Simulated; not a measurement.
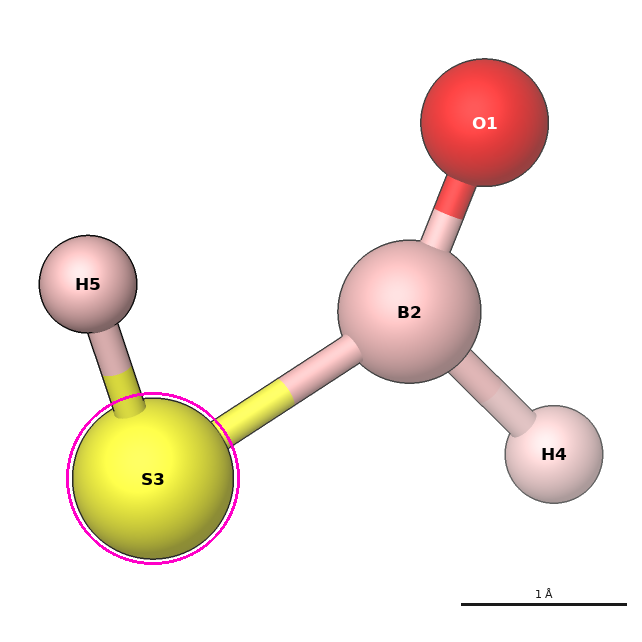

(Drawn from a calculation with the program.)

Orthographic view. Distant atoms are faded towards the background colour. The species has charge −1 and is a spin singlet. Geometry: atoms displaced at random (about 0.13 Å) from a stationary point of GFN2-xTB.

Q: Name the neighbours of the circled atom.

A: The circled atom is S3; it is bonded to B2, H5.

Q: Which atom is nearest the viewer?

A: H5, 0.9 Å in front of the mean position.

Q: Which two atoms are farthest apart in space?

A: H4 and H5, 3.47 Å.

Q: Which atom is farthest from the viewer?

A: H4, 0.8 Å behind the mean position.

Cost: the CCSD(T)/def2-TZVPPD run behind this (5 atoms in its input) needed 57 s (wall time) on 4 threads (processor not recorded). The program was a development build.
